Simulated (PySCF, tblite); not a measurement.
# C₄H₉FGe₂: geometry, infrared bands and NMR shifts

Wanted: the infrared bands and NMR shifts of C₄H₉FGe₂ (`C[C]1=C[CH2][Ge@H]([F])[GeH2]1`), by calculation.

The runs use tblite 0.8.0 and PySCF 2.14.0, with density-fitted response routines of our own; the level of theory stands in each step. All values are computed, except where a source is named. Atoms are numbered from 0 throughout.

**1. Starting geometry**

16 atoms, charge 0, multiplicity 1; geometry from: force field or distance geometry start.

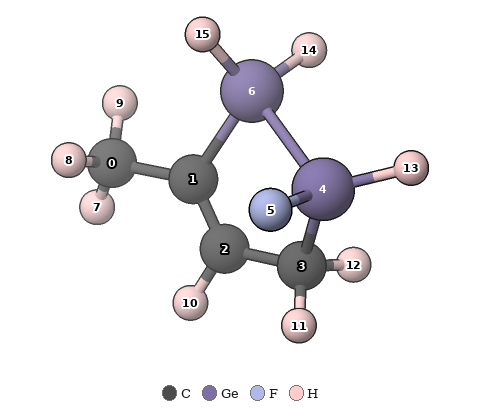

As it starts; carbon dark grey, germanium purple, fluorine light blue, hydrogen pink, atoms numbered.

**2. Relaxing the molecule with GFN2-xTB**

What the job is given:

```
{"job": {"kind": "relax", "xc": "GFN2-xTB", "basis": "xTB"}, "charge": 0, "multiplicity": 1}
C      2.164300     0.096300    -0.988300
C      0.794700    -0.083100    -0.318000
C     -0.083700    -0.897400    -0.746300
C     -1.394900    -1.085300    -0.128500
Ge    -1.979200     0.551300     0.764800
F     -2.589400     1.751000    -0.331200
Ge     0.381600     0.938200     1.258000
H      2.472200    -0.772000    -1.546100
H      2.055900     1.005600    -1.603300
H      2.869000     0.260400    -0.134000
H      0.125700    -1.505500    -1.698600
H     -2.150100    -1.275300    -0.922100
H     -1.399400    -1.944400     0.618400
H     -2.789900     0.314300     2.023200
H      0.789200     0.243300     2.563400
H      0.726500     2.411700     1.177100
```

Run with:

```sh
$ OMP_NUM_THREADS=1 python probes_run.py task.json out
```

This one command runs all jobs of the session in turn.

The log of the run:

```text
step      E/eV     max force
  0    -591.00688    4.310
  1    -591.31238    3.264
  2    -591.49268    0.958
  3    -591.57678    0.843
  4    -591.63088    0.777
  5    -591.69129    0.817
  6    -591.73255    0.674
  7    -591.76443    0.397
  8    -591.78580    0.347
  9    -591.80252    0.317
 10    -591.81688    0.293
 11    -591.82874    0.292
 12    -591.83799    0.273
 13    -591.84526    0.199
 14    -591.85023    0.178
 15    -591.85361    0.149
 16    -591.85605    0.130
 17    -591.85767    0.100
 18    -591.85882    0.092
 19    -591.85982    0.086
 20    -591.86080    0.097
 21    -591.86180    0.089
 22    -591.86273    0.090
 23    -591.86362    0.090
 24    -591.86456    0.088
 25    -591.86555    0.115
 26    -591.86642    0.096
 27    -591.86715    0.067
 28    -591.86788    0.082
 29    -591.86889    0.098
 30    -591.87047    0.145
 31    -591.87261    0.153
 32    -591.87495    0.132
 33    -591.87717    0.123
 34    -591.87919    0.111
 35    -591.88135    0.119
 36    -591.88418    0.156
 37    -591.88763    0.195
 38    -591.89122    0.183
 39    -591.89462    0.124
 40    -591.89759    0.133
 41    -591.89963    0.130
 42    -591.90112    0.198
 43    -591.90342    0.120
 44    -591.90575    0.114
 45    -591.90710    0.128
 46    -591.90918    0.190
 47    -591.91152    0.198
 48    -591.91418    0.143
 49    -591.91586    0.086
 50    -591.91672    0.076
 51    -591.91719    0.103
 52    -591.91795    0.074
 53    -591.91878    0.060
 54    -591.91978    0.070
 55    -591.92058    0.079
 56    -591.92146    0.074
 57    -591.92225    0.065
 58    -591.92309    0.067
 59    -591.92399    0.096
 60    -591.92497    0.089
 61    -591.92597    0.089
 62    -591.92691    0.083
 63    -591.92771    0.075
 64    -591.92836    0.065
 65    -591.92885    0.041
 66    -591.92920    0.038
 67    -591.92946    0.034
 68    -591.92966    0.043
 69    -591.92984    0.039
 70    -591.93003    0.034
 71    -591.93025    0.045
 72    -591.93051    0.049
 73    -591.93083    0.040
 74    -591.93114    0.034
 75    -591.93135    0.037
 76    -591.93153    0.032
 77    -591.93169    0.025
 78    -591.93186    0.023
 79    -591.93201    0.024
 80    -591.93214    0.026
 81    -591.93225    0.030
 82    -591.93236    0.031
 83    -591.93248    0.025
 84    -591.93260    0.027
 85    -591.93272    0.026
 86    -591.93286    0.028
 87    -591.93303    0.031
 88    -591.93319    0.031
 89    -591.93330    0.027
 90    -591.93338    0.020
 91    -591.93348    0.020
 92    -591.93362    0.025
 93    -591.93384    0.038
 94    -591.93418    0.053
 95    -591.93462    0.060
 96    -591.93505    0.048
 97    -591.93541    0.039
 98    -591.93569    0.036
 99    -591.93595    0.040
100    -591.93631    0.046
101    -591.93677    0.053
102    -591.93718    0.064
103    -591.93748    0.056
104    -591.93769    0.031
105    -591.93775    0.039
106    -591.93781    0.019
107    -591.93785    0.014
108    -591.93793    0.014
109    -591.93797    0.016
110    -591.93804    0.015
111    -591.93811    0.016
112    -591.93817    0.020
113    -591.93823    0.019
114    -591.93828    0.022
115    -591.93833    0.014
116    -591.93837    0.013
117    -591.93840    0.013
118    -591.93842    0.009
```

The steps of the relaxation: (not every step is listed)

```csv
step,energy from step 0 (eV),largest force (eV/Å)
0,0.0000,4.3097
1,-0.3055,3.2642
2,-0.4858,0.9577
3,-0.5699,0.8430
4,-0.6240,0.7773
5,-0.6844,0.8169
6,-0.7257,0.6740
7,-0.7575,0.3970
8,-0.7789,0.3474
18,-0.8519,0.0919
28,-0.8610,0.0816
38,-0.8843,0.1828
48,-0.9073,0.1432
58,-0.9162,0.0670
68,-0.9228,0.0428
78,-0.9250,0.0230
88,-0.9263,0.0311
98,-0.9288,0.0360
108,-0.9311,0.0144
113,-0.9313,0.0194
114,-0.9314,0.0219
115,-0.9314,0.0140
116,-0.9315,0.0127
117,-0.9315,0.0133
118,-0.9315,0.0095
```

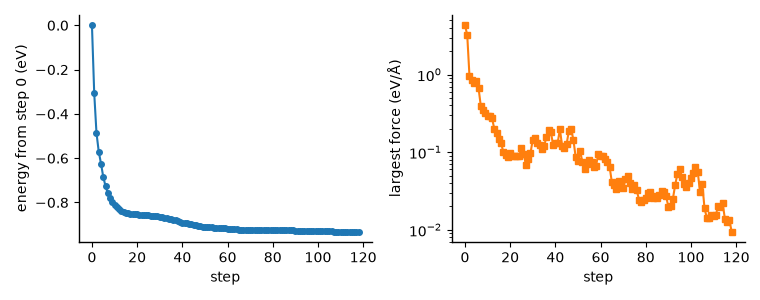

Energy and largest force along the relaxation.

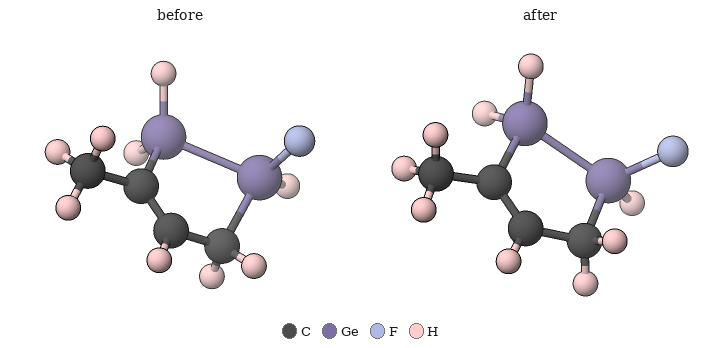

The geometry before (left) and after (right).

Distances of close pairs at the start and the end, largest changes first:

| bond | before (Å) | after (Å) | change (Å) |
| --- | --- | --- | --- |
| C2–H10 | 1.149 | 1.088 | -0.061 |
| C1–C2 | 1.272 | 1.332 | +0.060 |
| Ge4–Ge6 | 2.443 | 2.392 | -0.051 |
| Ge4–F5 | 1.736 | 1.783 | +0.047 |
| C3–Ge4 | 1.954 | 2.000 | +0.046 |
| C3–H12 | 1.138 | 1.093 | -0.046 |
| C1–Ge6 | 1.923 | 1.966 | +0.043 |
| C2–C3 | 1.462 | 1.499 | +0.038 |

The final coordinates are the input of the step that follows.

**3. Harmonic vibrations with GFN2-xTB**

What the job is given:

```
{"job": {"kind": "ir", "xc": "GFN2-xTB", "basis": "xTB"}, "charge": 0, "multiplicity": 1}
C      2.269124    -0.093922    -0.766326
C      0.846982    -0.063602    -0.296711
C     -0.072300    -0.905030    -0.768151
C     -1.522535    -0.946848    -0.390463
Ge    -1.897849     0.349480     1.085092
F     -3.155331     1.437000     0.442021
Ge     0.316042     1.253675     1.063168
H      2.432915    -0.881812    -1.500014
H      2.533061     0.864648    -1.213661
H      2.938888    -0.252440     0.079232
H      0.220144    -1.643374    -1.511784
H     -2.128449    -0.684648    -1.262583
H     -1.798846    -1.970428    -0.125937
H     -2.682562    -0.222188     2.263205
H      1.162144     1.101730     2.303749
H      0.530973     2.666702     0.587753
```

The log of the run:

```text
mode    cm-1     km/mol
  1      39.5      2.19
  2     108.0      7.32
  3     123.9      2.06
  4     150.5     10.83
  5     216.1      0.53
  6     228.9      1.09
  7     248.6      4.45
  8     269.3      3.20
  9     291.9      0.84
 10     368.4     29.56
 11     443.5    190.85
 12     458.2    154.06
 13     474.6    182.39
 14     537.1     11.19
 15     559.0     84.05
 16     574.0     26.91
 17     615.4     40.99
 18     662.9     49.31
 19     705.0     83.75
 20     827.0    230.02
 21     838.3      3.71
 22     960.8      5.70
 23    1023.3      3.76
 24    1064.6     11.33
 25    1087.3      3.84
 26    1126.0     27.43
 27    1200.2      5.68
 28    1293.6      4.49
 29    1400.6      3.13
 30    1428.8     10.95
 31    1471.3      8.18
 32    1479.9      2.60
 33    1668.4     12.28
 34    1772.8    605.35
 35    1896.2    314.09
 36    1964.8    527.14
 37    2921.5     22.73
 38    2948.8     22.95
 39    2978.0     78.45
 40    2983.7     27.66
 41    2999.3     20.44
 42    3011.4     52.39
```

Which atoms move in the most intense modes:

```
cm⁻¹  km/mol                        atoms
 444   190.8            F5 58 %, Ge4 18 %
 458   154.1   C2 29 %, C3 12 %, Ge6 11 %
 475   182.4  H13 45 %, F5 15 %, H15 10 %
 559    84.0  C3 29 %, H14 28 %, H13 18 %
 827   230.0           H14 49 %, H15 48 %
1773   605.4                     H13 98 %
1896   314.1           H14 64 %, H15 34 %
1965   527.1           H15 64 %, H14 34 %
```

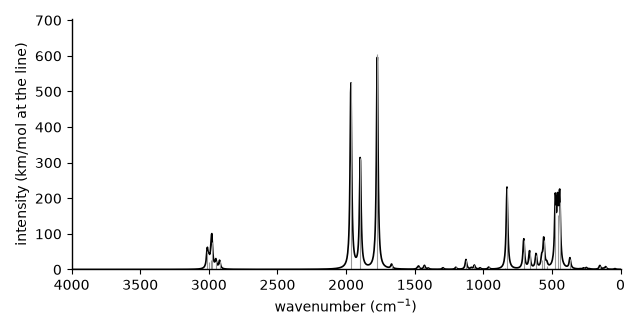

The infrared spectrum from these modes, unscaled. Lines are broadened to a width of 14 cm⁻¹ (Lorentzian).

**4. Shielding tensors: PBE0/pcSseg-1**

The job, as its differences from that of step 3:

```diff
@@ -1,2 +1,2 @@
-{"job": {"kind": "ir", "xc": "GFN2-xTB", "basis": "xTB"}, "charge": 0, "multiplicity": 1}
+{"job": {"kind": "nmr", "xc": "PBE0", "basis": "pcSseg-1"}, "charge": 0, "multiplicity": 1}
 C      2.269124    -0.093922    -0.766326
```

Method: GIAO PBE0/pcSseg-1 NMR shielding, non-relativistic, gas phase.

The log of the run:

```text
coarse grid: 63104 points
cycle   1  E = -4410.2674323937  dE = -6.575e-01  |g| = 1.368e+00  |ddm| = 3.904e+00
cycle   2  E = -4410.0315224362  dE =  2.359e-01  |g| = 1.771e+00  |ddm| = 1.905e+00
cycle   3  E = -4410.4235282211  dE = -3.920e-01  |g| = 3.221e-01  |ddm| = 1.425e+00
cycle   4  E = -4410.4384547229  dE = -1.493e-02  |g| = 8.701e-02  |ddm| = 2.590e-01
cycle   5  E = -4410.4393665320  dE = -9.118e-04  |g| = 1.648e-02  |ddm| = 7.482e-02
cycle   6  E = -4410.4394411474  dE = -7.462e-05  |g| = 5.143e-03  |ddm| = 2.389e-02
cycle   7  E = -4410.4394470700  dE = -5.923e-06  |g| = 1.149e-03  |ddm| = 5.586e-03
final grid: 130864 points
cycle   8  E = -4410.4393752675  dE = -2.794e-08  |g| = 1.373e-03  |ddm| = 3.847e-03
cycle   9  E = -4410.4393750021  dE =  2.654e-07  |g| = 1.822e-03  |ddm| = 3.175e-03
cycle  10  E = -4410.4393756572  dE = -6.551e-07  |g| = 2.379e-04  |ddm| = 1.708e-03
cycle  11  E = -4410.4393756728  dE = -1.561e-08  |g| = 4.741e-05  |ddm| = 2.822e-04
cycle  12  E = -4410.4393756733  dE = -4.156e-10  |g| = 6.710e-06  |ddm| = 3.913e-05
converged SCF energy = -4410.4393756733

GIAO shielding tensors (ppm)
atom      isotropic    diamagn.    paramagn.     s11        s22        s33       span
  0 C      159.320     245.483     -86.163    144.987    145.528    187.444     42.457
  1 C       40.929     265.035    -224.105    -57.793     34.753    145.828    203.621
  2 C       38.494     255.172    -216.678    -68.237     55.390    128.328    196.565
  3 C      152.641     253.615    -100.974    130.589    151.733    175.602     45.013
  4 Ge    1212.236    2753.574   -1541.338   1003.952   1213.683   1419.072    415.120
  5 F      418.674     474.330     -55.656    382.408    406.219    467.395     84.987
  6 Ge    1581.431    2755.547   -1174.116   1518.643   1553.899   1671.753    153.111
  7 H       29.459      29.643      -0.184     25.126     27.877     35.375     10.250
  8 H       29.515      28.855       0.660     24.929     28.137     35.478     10.549
  9 H       29.545      28.876       0.669     24.837     28.387     35.410     10.573
 10 H       24.918      33.170      -8.253     22.262     24.919     27.573      5.311
 11 H       29.303      30.079      -0.776     24.549     27.400     35.960     11.411
 12 H       29.203      29.965      -0.762     23.900     27.688     36.023     12.123
 13 H       25.149      27.063      -1.914     18.375     20.785     36.287     17.912
 14 H       27.757      29.076      -1.319     21.096     22.081     40.095     18.999
 15 H       27.425      29.066      -1.641     21.068     21.659     39.547     18.478
```

Wall time 50 s (1 thread of Arm Neoverse V1, shared host); peak memory 0.88 GiB.

Shifts follow as δ = σ(reference) − σ, with reference shieldings (ppm) from runs at the same level and on the same kind of geometry: 1H TMS 31.72, 13C TMS 186.9, 19F CFCl3 170.9, 73Ge GeMe4 1331. The references are single molecules in the gas phase, so shifts against H2O, NH3, PH3, H3PO4 or CFCl3 are not on the usual liquid scales and can be off by tens of ppm. Atoms listed in one row are averaged.

| atoms | environment | σ (ppm) | δ (ppm) |
| --- | --- | --- | --- |
| C2 | alkene CH | 38.5 | 148.4 |
| C1 | fully substituted alkene carbon | 40.9 | 146.0 |
| C3 | allylic sp3 CH2 bonded to Ge | 152.6 | 34.3 |
| C0 | allylic methyl carbon | 159.3 | 27.6 |
| H10 | hydrogen on an alkene CH | 24.92 | 6.80 |
| H13 | hydrogen on a germanium bonded to C, F, Ge, in a 5-membered ring | 25.15 | 6.57 |
| H15 | hydrogen on a germanium bonded to C, Ge, in a 5-membered ring | 27.42 | 4.29 |
| H14 | hydrogen on a germanium bonded to C, Ge, in a 5-membered ring | 27.76 | 3.96 |
| H12 | hydrogen on an allylic sp3 CH2 bonded to Ge | 29.20 | 2.51 |
| H11 | hydrogen on an allylic sp3 CH2 bonded to Ge | 29.30 | 2.41 |
| H7, H8, H9 | hydrogen on an allylic methyl carbon | 29.51 | 2.21 |
| Ge4 | germanium bonded to C, F, Ge, H, in a 5-membered ring | 1212 | 119 |
| Ge6 | germanium bonded to C, Ge, 2 H, in a 5-membered ring | 1581 | -250 |
| F5 | fluorine bonded to Ge | 418.7 | -247.7 |

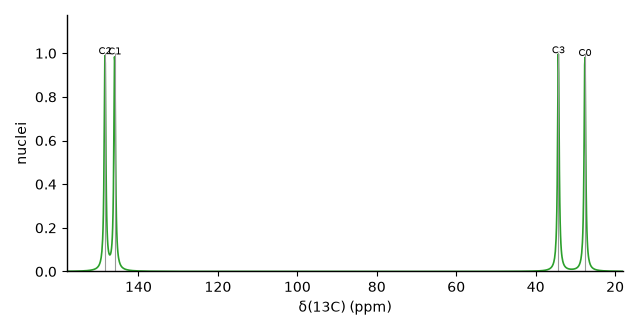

13C lines at the computed shifts, without couplings. Lines are broadened to a width of 0.48 ppm (Lorentzian).

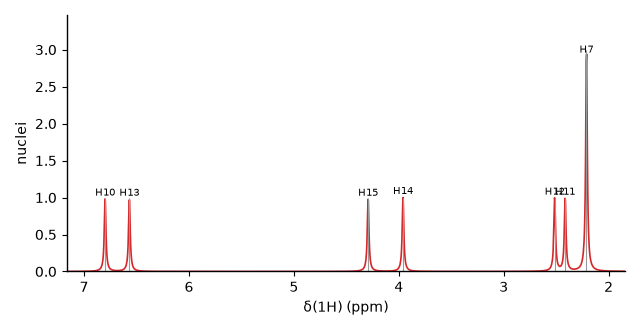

1H lines at the computed shifts, without couplings. Lines are broadened to a width of 0.02 ppm (Lorentzian).

Charges from the same density, by scheme (e):

| atoms | Mulliken | IAO | Hirshfeld | ESP fit |
| --- | --- | --- | --- | --- |
| C0 | -0.16 | -0.42 | -0.12 | -0.60 |
| C1 | -0.61 | -0.22 | -0.09 | 0.10 |
| C2 | -0.06 | -0.13 | -0.05 | -0.21 |
| C3 | -0.47 | -0.52 | -0.15 | -0.21 |
| Ge4 | 0.73 | 0.82 | 0.37 | 0.39 |
| F5 | -0.51 | -0.54 | -0.28 | -0.34 |
| Ge6 | 0.28 | 0.32 | 0.24 | 0.08 |

ESP fit charges:

C0 -0.60; C1 0.10; C2 -0.21; C3 -0.21; Ge4 0.39; F5 -0.34; Ge6 0.08; H7 0.16; H8 0.18; H9 0.18; H10 0.14; H11 0.12; H12 0.09; H13 -0.04; H14 -0.04; H15 0.00

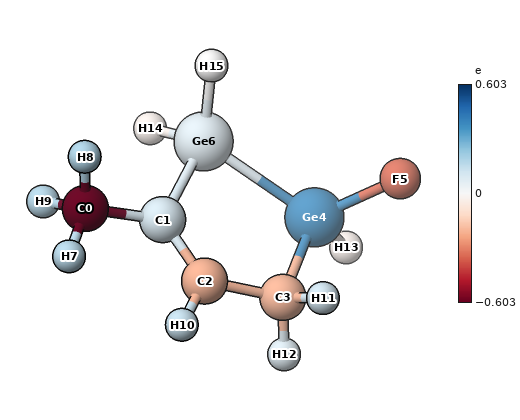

ESP fit charges, as colours on the atoms.

Mayer bond orders: C0–C1 1.06, C1–C2 1.84, C2–C3 1.03, C3–Ge4 0.91, Ge4–F5 0.79, Ge4–Ge6 0.90, Ge6–C1 0.84.

Ring of atoms C1, C2, C3, Ge4, Ge6: NICS(0) -1.9, NICS(1) -2.9, NICS(1)zz 0.4 ppm (means of both faces).

**5. Outcome**

```
                                                              quantity                                         value
                             strongest single infrared mode (GFN2-xTB)                         1773 cm⁻¹, 605 km/mol
                                          zero-point energy (GFN2-xTB)                                 67.8 kcal/mol
                                13C shifts against TMS (PBE0/pcSseg-1)                  148.4, 146.0, 34.3, 27.6 ppm
1H shifts against TMS (PBE0/pcSseg-1, means over atoms taken as alike)  6.80, 6.57, 4.29, 3.96, 2.51, 2.41, 2.21 ppm
                             73Ge shifts against GeMe4 (PBE0/pcSseg-1)                                 119, -250 ppm
                              19F shifts against CFCl3 (PBE0/pcSseg-1)                                    -247.7 ppm
```

In words: Over 118 steps the energy fell by 0.932 eV; of the close pairs, C2–H10 changed most, 1.149 to 1.088 Å. No mode is imaginary among the 42: a minimum at this level. The strongest single mode, at 1773 cm⁻¹, moves mainly H13. GFN2-xTB is a fitted tight-binding method: band positions and strengths are rough. Its intensities can rank the bands wrongly. The most deshielded hydrogen is H10 (hydrogen on an alkene CH), at 6.80 ppm: olefinic region. At PBE0/pcSseg-1: The widest tensor belongs to Ge4: span 415 ppm, with a paramagnetic part of -1541 ppm. Spin-orbit coupling is left out, which matters for shieldings and couplings at and beside the heavy atoms.
